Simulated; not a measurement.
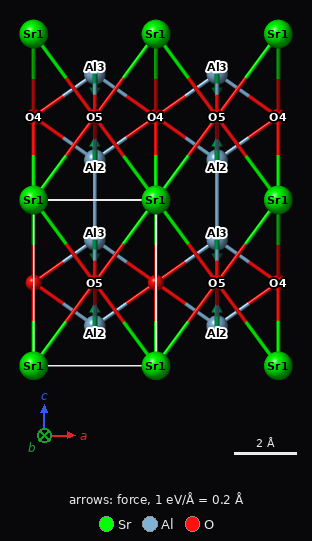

Starting geometry of a crystal of SrAl$_{2}$O$_{2}$ (a generated structure, set up in P4/mmm) (coarse preliminary run) with the computed forces as green arrows. A ball-and-stick model of the cell of the calculation, repeated 2 × 1 × 2 with one cell outlined, seen along the b axis.

Method: DFT PBE, scalar-relativistic, plane waves, PAW.

Input
```yaml
crystal:
  lattice:
    - [4.00865244, 0.0, 0.0]
    - [0.0, 4.00865244, 0.0]
    - [0.0, 0.0, 5.437619]
  atoms:
    - { symbol: Sr, position: [0.0, 0.0, 0.0] }
    - { symbol: Al, position: [0.5, 0.5, 0.23999999] }
    - { symbol: Al, position: [0.5, 0.5, 0.76000001] }
    - { symbol: O, position: [0.0, 0.5, 0.5] }
    - { symbol: O, position: [0.5, 0.0, 0.5] }
basis:
  ecutwfc: 420
kpoints:
  mp_grid: { grid: [4, 4, 4] }
hamiltonian:
  xc: pbe
scf:
  occupations: { method: gaussian, width: 0.1 }
  lower_state_search: "off"
output:
  forces: true
  stress: true
  eigenvalues: true
relax:
  adjacent_minimum: "off"
  f_tol: 0.04
  max_steps: 70
  cell: { stress_tol: 0.4 }
```

Run as
```bash
dft run input.yaml --threads 1 --pin off --max-ram 2560MiB --backend cpu --events-out ev --progress --plain --runs-dir out
```

What follows when this structure is relaxed?

It isn't relaxed: the largest force vector, on Al atoms, is 3.92 eV/Å. The atoms end up moving mostly along the starting forces (cosine between the two patterns 1.00). Over 6 accepted moves (7 points after the start) the energy falls by 313 meV per atom. Largest force component: 3.9 eV/Å at the start, 0.008 eV/Å at the end. The pressure goes from −7.81 to −0.11 GPa. At 1 point the geometry stayed and the basis and grid were re-selected for the new cell (energy shift of 0.6 meV per atom at most each time). The largest moves relative to the cell, 0.095 Å, are those of Al2 and Al3. Al3 goes along −c. O and Sr stay in place. The drawn cell changes as follows: a = b 4.009 → 4.087 Å (+1.9 %), c 5.438 → 4.710 Å (−13.4 %); the volume changes by −10.0 %. Among the contacts that change: Al2–Al3 2.828 → 2.259 Å, Sr1–O4 3.378 → 3.118 Å, Al2–Al3 (another image) 2.610 → 2.451 Å, Al2–O4 2.453 → 2.335 Å. New near contacts form: Al2–Al3 (2.83 → 2.26 Å). The space group stays P4/mmm (No. 123). The run took 21 s on 1 thread of Intel(R) Xeon(R) Processor @ 2.70GHz, with other jobs on the host, peak memory 0.37 GiB.

Limits of the set-up: the k-point mesh may be coarse for a cell with partly filled bands.
